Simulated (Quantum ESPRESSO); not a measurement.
# Run report: GaSb, relaxation of cell and atoms

GaSb (Imm2, 2 atoms in the cell), computed with Kohn-Sham DFT of a periodic cell, PBEsol, PseudoDojo 0.4.1 SR PBEsol standard (Quantum ESPRESSO 7.5).

The run did not end well.

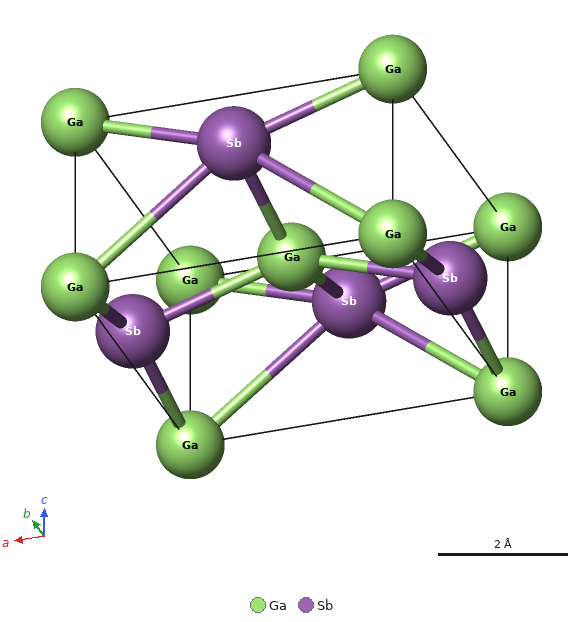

Fig. 1: The structure (ball-and-stick view of the cell 2 times as large as that of the calculation, set on its symmetry axes, seen at an oblique angle). An atom can appear more than once, as a periodic image.

Input file:
```
&CONTROL
  calculation = 'vc-relax'
  prefix = 'pwscf'
  outdir = './tmp'
  pseudo_dir = './pseudo'
  tprnfor = .true.
  tstress = .true.
  disk_io = 'low'
  nstep = 40
  forc_conv_thr = 0.0004
  etot_conv_thr = 1d-05
/
&SYSTEM
  ibrav = 0
  nat = 2
  ntyp = 2
  ecutwfc = 80
  nbnd = 21
  occupations = 'smearing'
  smearing = 'gaussian'
  degauss = 0.00734986
/
&ELECTRONS
  conv_thr = 4d-10
  electron_maxstep = 120
  mixing_beta = 0.5
/
&IONS
  ion_dynamics = 'bfgs'
/
&CELL
  cell_dynamics = 'bfgs'
  press = 60
  press_conv_thr = 0.3
/
ATOMIC_SPECIES
Ga    69.7230 Ga.upf
Sb   121.7600 Sb.upf
CELL_PARAMETERS angstrom
  -2.7250000000    2.6250000000    1.4650000000
   2.7250000000   -2.6250000000    1.4650000000
   2.7250000000    2.6250000000   -1.4650000000
ATOMIC_POSITIONS crystal
Ga     0.0000000000    0.0000000000    0.0000000000
Sb     0.7900000000    0.2900000000    0.5000000000
K_POINTS automatic
23 23 23 0 0 0
```

Launched with:
```bash
OMP_NUM_THREADS=1 pw.x -in pw.in > pw.out
```

Log:
```
This program is part of the open-source Quantum ESPRESSO suite
     for quantum simulation of materials; please cite
         "P. Giannozzi et al., J. Phys.:Condens. Matter 21 395502 (2009);
         "P. Giannozzi et al., J. Phys.:Condens. Matter 29 465901 (2017);
         "P. Giannozzi et al., J. Chem. Phys. 152 154105 (2020);
          URL
     in publications or presentations arising from this work. More details at

     Message from routine setup:
     using ibrav=0 with symmetry is DISCOURAGED, use correct ibrav instead

     G-vector sticks info
     --------------------
     sticks:   dense  smooth     PW     G-vecs:    dense   smooth      PW
     Sum        1007    1007    315                27347    27347    4831

     Using Slab Decomposition

     bravais-lattice index     =            0
     lattice parameter (alat)  =       7.6674  a.u.
     unit-cell volume          =     282.8720 (a.u.)^3
     number of atoms/cell      =            2
     number of atomic types    =            2
     number of electrons       =        28.00
     number of Kohn-Sham states=           21
     kinetic-energy cutoff     =      80.0000  Ry
     charge density cutoff     =     320.0000  Ry
     scf convergence threshold =      4.0E-10
     mixing beta               =       0.5000
     number of iterations used =            8  plain     mixing
     energy convergence thresh.=      1.0E-05
     force convergence thresh. =      4.0E-04
     press convergence thresh. =      3.0E-01
     Exchange-correlation= PBESOL
                           (   1   4  10   8   0   0   0)
     nstep                     =           40

     celldm(1)=   7.667370  celldm(2)=   0.000000  celldm(3)=   0.000000
     celldm(4)=   0.000000  celldm(5)=   0.000000  celldm(6)=   0.000000

     crystal axes: (cart. coord. in units of alat)
               a(1) = (  -0.671613   0.646966   0.361069 )
               a(2) = (   0.671613  -0.646966   0.361069 )
               a(3) = (   0.671613   0.646966  -0.361069 )

     reciprocal axes: (cart. coord. in units 2 pi/alat)
               b(1) = (  0.000000  0.772838  1.384777 )
               b(2) = (  0.744477 -0.000000  1.384777 )
               b(3) = (  0.744477  0.772838  0.000000 )

     PseudoPot. # 1 for Ga read from file:
     Ga.upf
     Pseudo is Norm-conserving + core correction, Zval = 13.0
     Generated using ONCVPSP code by D. R. Hamann
     Using radial grid of 1902 points,  6 beta functions with:
                l(1) =   0
                l(2) =   0
                l(3) =   1
                l(4) =   1
                l(5) =   2
                l(6) =   2

     PseudoPot. # 2 for Sb read from file:
     Sb.upf
     Pseudo is Norm-conserving + core correction, Zval = 15.0
     Generated using ONCVPSP code by D. R. Hamann
     Using radial grid of 1434 points,  6 beta functions with:
                l(1) =   0
                l(2) =   0
                l(3) =   1
                l(4) =   1
                l(5) =   2
                l(6) =   2

     atomic species   valence    mass     pseudopotential
     Ga               13.00    69.72300     Ga( 1.00)
     Sb               15.00   121.76000     Sb( 1.00)

      4 Sym. Ops. (no inversion) found

   Cartesian axes

     site n.     atom                  positions (alat units)
         1        Ga     tau(   1) = (   0.0000000   0.0000000   0.0000000  )
         2        Sb     tau(   2) = (   0.0000000   0.6469664   0.2094200  )

     number of k points=  1728  Gaussian smearing, width (Ry)=  0.0073

     Number of k-points >= 100: set verbosity='high' to print them.

     Dense  grid:    27347 G-vectors     FFT dimensions: (  45,  45,  45)

     Initial potential from superposition of free atoms

     starting charge      27.9970, renormalised to      28.0000
     Starting wfcs are   18 randomized atomic wfcs +    3 random wfcs

     Self-consistent Calculation

     iteration #  1     ecut=    80.00 Ry     beta= 0.50
     Davidson diagonalization with overlap
     ethr =  1.00E-02,  avg # of iterations =  4.0

     Threshold (ethr) on eigenvalues was too large:
     Diagonalizing with lowered threshold

     Davidson diagonalization with overlap
     c_bands:  1 eigenvalues not converged
     c_bands:  1 eigenvalues not converged
     ethr =  3.72E-05,  avg # of iterations =  6.1

     total energy              =    -334.25991062 Ry
     estimated scf accuracy    <       0.01088893 Ry

     iteration #  2     ecut=    80.00 Ry     beta= 0.50
     Davidson diagonalization with overlap
     ethr =  3.89E-05,  avg # of iterations =  2.0

     total energy              =    -334.26085015 Ry
     estimated scf accuracy    <       0.00136942 Ry

     iteration #  3     ecut=    80.00 Ry     beta= 0.50
     Davidson diagonalization with overlap
     ethr =  4.89E-06,  avg # of iterations =  2.2

     total energy              =    -334.26093770 Ry
     estimated scf accuracy    <       0.00014547 Ry

     iteration #  4     ecut=    80.00 Ry     beta= 0.50
     Davidson diagonalization with overlap
     ethr =  5.20E-07,  avg # of iterations =  1.4

     total energy              =    -334.26094277 Ry
     estimated scf accuracy    <       0.00000755 Ry

     iteration #  5     ecut=    80.00 Ry     beta= 0.50
     Davidson diagonalization with overlap
     ethr =  2.70E-08,  avg # of iterations =  2.1

     total energy              =    -334.26094377 Ry
     estimated scf accuracy    <       0.00000013 Ry

     iteration #  6     ecut=    80.00 Ry     beta= 0.50
     Davidson diagonalization with overlap
     ethr =  4.49E-10,  avg # of iterations =  3.9

     total energy              =    -334.26094384 Ry
     estimated scf accuracy    <       0.00000001 Ry

     iteration #  7     ecut=    80.00 Ry     beta= 0.50
     Davidson diagonalization with overlap
     ethr =  4.18E-11,  avg # of iterations =  2.0

     total energy              =    -334.26094384 Ry
     estimated scf accuracy    <          6.9E-10 Ry

     iteration #  8     ecut=    80.00 Ry     beta= 0.50
     Davidson diagonalization with overlap
     ethr =  2.46E-12,  avg # of iterations =  2.1

     End of self-consistent calculation

     Number of k-points >= 100: set verbosity='high' to print the bands.

     the Fermi energy is    12.8503 ev

!    total energy              =    -334.26094384 Ry
     estimated scf accuracy    <          7.2E-11 Ry
     smearing contrib. (-TS)   =      -0.00024502 Ry
     internal energy E=F+TS    =    -334.26069881 Ry

     The total energy is F=E-TS. E is the sum of the following terms:
     one-electron contribution =    -109.71293097 Ry
     hartree contribution      =      77.63489099 Ry
     xc contribution           =     -86.55122140 Ry
     ewald contribution        =    -215.63143744 Ry

     convergence has been achieved in   8 iterations

     Forces acting on atoms (cartesian axes, Ry/au):

     atom    1 type  1   force =     0.00000000   -0.00000000   -0.00184701
     atom    2 type  2   force =    -0.00000000    0.00000000    0.00184701

     Total force =     0.002612     Total SCF correction =     0.000006

     Computing stress (Cartesian axis) and pressure

          total   stress  (Ry/bohr**3)                   (kbar)     P=       65.97
   0.00026608  -0.00000000  -0.00000000           39.14       -0.00       -0.00
  -0.00000000   0.00048020  -0.00000000           -0.00       70.64       -0.00
  -0.00000000  -0.00000000   0.00059917           -0.00       -0.00       88.14

     BFGS Geometry Optimization
     Energy error            =      4.4E-04 Ry
     Gradient error          =      1.8E-03 Ry/Bohr
     Cell gradient error     =      2.8E+01 kbar

     number of scf cycles    =   1
     number of bfgs steps    =   0

     enthalpy           new  =    -334.1455683314 Ry

     new trust radius        =       0.0160872531 bohr
     new conv_thr            =       0.0000000004 Ry

     new unit-cell volume =    283.72946 a.u.^3 (    42.04437 Ang^3 )
     density =      7.56261 g/cm^3

CELL_PARAMETERS (angstrom)
  -2.715340105   2.629746681   1.472006393
   2.715340105  -2.629746681   1.472006393
   2.715340105   2.629746681  -1.472006393

ATOMIC_POSITIONS (crystal)
Ga              -0.0003335828       -0.0003335828        0.0000000000
Sb               0.7903335828        0.2903335828        0.5000000000

     NEW-OLD atomic charge density approx. for the potential
     New effective cutoffs (rho, wfc):  321.62   80.57

     Self-consistent Calculation

     iteration #  1     ecut=    80.00 Ry     beta= 0.50
     Davidson diagonalization with overlap
     c_bands:  1 eigenvalues not converged
     ethr =  1.00E-06,  avg # of iterations =  5.8

     Threshold (ethr) on eigenvalues was too large:
     Diagonalizing with lowered threshold

     Davidson diagonalization with overlap
     ethr =  1.07E-08,  avg # of iterations =  3.3

     total energy              =    -334.26167247 Ry
     estimated scf accuracy    <       0.00000315 Ry

     iteration #  2     ecut=    80.00 Ry     beta= 0.50
     Davidson diagonalization with overlap
     ethr =  1.12E-08,  avg # of iterations =  1.1

     total energy              =    -334.26167252 Ry
     estimated scf accuracy    <       0.00000038 Ry

     iteration #  3     ecut=    80.00 Ry     beta= 0.50
     Davidson diagonalization with overlap
     ethr =  1.37E-09,  avg # of iterations =  2.0

     total energy              =    -334.26167256 Ry
     estimated scf accuracy    <       0.00000001 Ry

     iteration #  4     ecut=    80.00 Ry     beta= 0.50
     Davidson diagonalization with overlap
     ethr =  4.16E-11,  avg # of iterations =  2.1

     total energy              =    -334.26167256 Ry
     estimated scf accuracy    <          2.0E-09 Ry

     iteration #  5     ecut=    80.00 Ry     beta= 0.50
     Davidson diagonalization with overlap
     ethr =  7.07E-12,  avg # of iterations =  2.0

     End of self-consistent calculation

     Number of k-points >= 100: set verbosity='high' to print the bands.

     the Fermi energy is    12.8001 ev

!    total energy              =    -334.26167256 Ry
     estimated scf accuracy    <          2.6E-11 Ry
     smearing contrib. (-TS)   =      -0.00024958 Ry
     internal energy E=F+TS    =    -334.26142299 Ry

     The total energy is F=E-TS. E is the sum of the following terms:
     one-electron contribution =    -110.03842176 Ry
     hartree contribution      =      77.74735100 Ry
     xc contribution           =     -86.54723130 Ry
     ewald contribution        =    -215.42312092 Ry

     convergence has been achieved in   5 iterations

     Forces acting on atoms (cartesian axes, Ry/au):

     atom    1 type  1   force =    -0.00000000   -0.00000000   -0.00119384
     atom    2 type  2   force =     0.00000000    0.00000000    0.00119384

     Total force =     0.001688     Total SCF correction =     0.000009

     Computing stress (Cartesian axis) and pressure

          total   stress  (Ry/bohr**3)                   (kbar)     P=       62.76
   0.00029729  -0.00000000   0.00000000           43.73       -0.00        0.00
  -0.00000000   0.00044091   0.00000000           -0.00       64.86        0.00
   0.00000000   0.00000000   0.00054170            0.00        0.00       79.69

     Energy error            =      3.8E-04 Ry
     Gradient error          =      1.2E-03 Ry/Bohr
     Cell gradient error     =      2.0E+01 kbar

     number of scf cycles    =   2
     number of bfgs steps    =   1

     enthalpy           old  =    -334.1455683314 Ry
     enthalpy           new  =    -334.1459473391 Ry

     CASE: enthalpy          _new < enthalpy          _old

     new trust radius        =       0.0240523927 bohr
     new conv_thr            =            1.2E-11 Ry

     new unit-cell volume =    284.56010 a.u.^3 (    42.16746 Ang^3 )
     density =      7.54053 g/cm^3

CELL_PARAMETERS (angstrom)
  -2.699113448   2.634492071   1.482515983
   2.699113448  -2.634492071   1.482515983
   2.699113448   2.634492071  -1.482515983

ATOMIC_POSITIONS (crystal)
Ga              -0.0008001009       -0.0008001009       -0.0000000000
Sb               0.7908001009        0.2908001009        0.5000000000

     NEW-OLD atomic charge density approx. for the potential
     New effective cutoffs (rho, wfc):  324.74   81.54

     Self-consistent Calculation

     iteration #  1     ecut=    80.00 Ry     beta= 0.50
     Davidson diagonalization with overlap
     c_bands:  1 eigenvalues not converged
     c_bands:  1 eigenvalues not converged
     c_bands:  1 eigenvalues not converged
     c_bands:  1 eigenvalues not converged
     c_bands:  1 eigenvalues not converged
     c_bands:  1 eigenvalues not converged
     c_bands:  1 eigenvalues not converged
     c_bands:  1 eigenvalues not converged
     c_bands:  1 eigenvalues not converged
     c_bands:  1 eigenvalues not converged
     c_bands:  1 eigenvalues not converged
     ethr =  1.00E-06,  avg # of iterations =  7.0

     Threshold (ethr) on eigenvalues was too large:
     Diagonalizing with lowered threshold

     Davidson diagonalization with overlap
     ethr =  2.61E-08,  avg # of iterations =  2.0

     total energy              =    -334.26235768 Ry
     estimated scf accuracy    <       0.00000744 Ry

     iteration #  2     ecut=    80.00 Ry     beta= 0.50
     Davidson diagonalization with overlap
     ethr =  2.66E-08,  avg # of iterations =  1.2

     total energy              =    -334.26235786 Ry
     estimated scf accuracy    <       0.00000090 Ry

     iteration #  3     ecut=    80.00 Ry     beta= 0.50
     Davidson diagonalization with overlap
     ethr =  3.23E-09,  avg # of iterations =  2.0

     total energy              =    -334.26235794 Ry
     estimated scf accuracy    <       0.00000004 Ry

     iteration #  4     ecut=    80.00 Ry     beta= 0.50
     Davidson diagonalization with overlap
     ethr =  1.39E-10,  avg # of iterations =  2.0

     total energy              =    -334.26235795 Ry
     estimated scf accuracy    <          4.8E-09 Ry

     iteration #  5     ecut=    80.00 Ry     beta= 0.50
     Davidson diagonalization with overlap
     ethr =  1.70E-11,  avg # of iterations =  2.0

     total energy              =    -334.26235795 Ry
     estimated scf accuracy    <          6.6E-11 Ry

     iteration #  6     ecut=    80.00 Ry     beta= 0.50
     Davidson diagonalization with overlap
     ethr =  2.35E-13,  avg # of iterations =  4.0

     End of self-consistent calculation

     Number of k-points >= 100: set verbosity='high' to print the bands.

     the Fermi energy is    12.7484 ev

!    total energy              =    -334.26235795 Ry
     estimated scf accuracy    <          1.1E-11 Ry
     smearing contrib. (-TS)   =      -0.00026787 Ry
     internal energy E=F+TS    =    -334.26209008 Ry

     The total energy is F=E-TS. E is the sum of the following terms:
     one-electron contribution =    -110.36604783 Ry
     hartree contribution      =      77.86189748 Ry
     xc contribution           =     -86.54340386 Ry
     ewald contribution        =    -215.21453587 Ry

     convergence has been achieved in   6 iterations

     Forces acting on atoms (cartesian axes, Ry/au):

     atom    1 type  1   force =    -0.00000000   -0.00000000   -0.00022554
     atom    2 type  2   force =     0.00000000    0.00000000    0.00022554

     Total force =     0.000319     Total SCF correction =     0.000006

     Computing stress (Cartesian axis) and pressure

          total   stress  (Ry/bohr**3)                   (kbar)     P=       59.54
   0.00035275   0.00000000   0.00000000           51.89        0.00        0.00
   0.00000000   0.00038852   0.00000000            0.00       57.15        0.00
   0.00000000   0.00000000   0.00047299            0.00        0.00       69.58

     Energy error            =      3.5E-04 Ry
     Gradient error          =      2.3E-04 Ry/Bohr
     Cell gradient error     =      9.6E+00 kbar

     number of scf cycles    =   3
     number of bfgs steps    =   2

     enthalpy           old  =    -334.1459473391 Ry
     enthalpy           new  =    -334.1462939322 Ry

     CASE: enthalpy          _new < enthalpy          _old

     new trust radius        =       0.0217177296 bohr
     new conv_thr            =            4.0E-12 Ry

     new unit-cell volume =    284.82950 a.u.^3 (    42.20738 Ang^3 )
     density =      7.53340 g/cm^3

CELL_PARAMETERS (angstrom)
  -2.684200992   2.634676329   1.492059244
   2.684200992  -2.634676329   1.492059244
   2.684200992   2.634676329  -1.492059244

ATOMIC_POSITIONS (crystal)
Ga              -0.0011092304       -0.0011092304       -0.0000000000
Sb               0.7911092304        0.2911092304        0.5000000000

     NEW-OLD atomic charge density approx. for the potential
     New effective cutoffs (rho, wfc):  327.97   82.44

     Self-consistent Calculation

     iteration #  1     ecut=    80.00 Ry     beta= 0.50
     Davidson diagonalization with overlap
     c_bands:  1 eigenvalues not converged
     c_bands:  1 eigenvalues not converged
     c_bands:  1 eigenvalues not converged
     c_bands:  1 eigenvalues not converged
     c_bands:  1 eigenvalues not converged
     ethr =  1.00E-06,  avg # of iterations =  6.8

     Threshold (ethr) on eigenvalues was too large:
     Diagonalizing with lowered threshold

     Davidson diagonalization with overlap
     ethr =  2.01E-08,  avg # of iterations =  2.7

     total energy              =    -334.26258924 Ry
     estimated scf accuracy    <       0.00000580 Ry

     iteration #  2     ecut=    80.00 Ry     beta= 0.50
     Davidson diagonalization with overlap
     ethr =  2.07E-08,  avg # of iterations =  1.3

     total energy              =    -334.26258943 Ry
     estimated scf accuracy    <       0.00000071 Ry

     iteration #  3     ecut=    80.00 Ry     beta= 0.50
     Davidson diagonalization with overlap
```

Outcome:

```tsv
quantity	value
outcome	stopped at the time limit
space group (tolerance 0.01 Å)	Imm2 (44)
hardware	1 thread of Intel Xeon (Sapphire Rapids), 128 GiB of memory available, shared host
wall time	67 min
peak memory	1.9 GiB
```

Diagnosis:

The run was cut off by its time limit, so the output is incomplete.
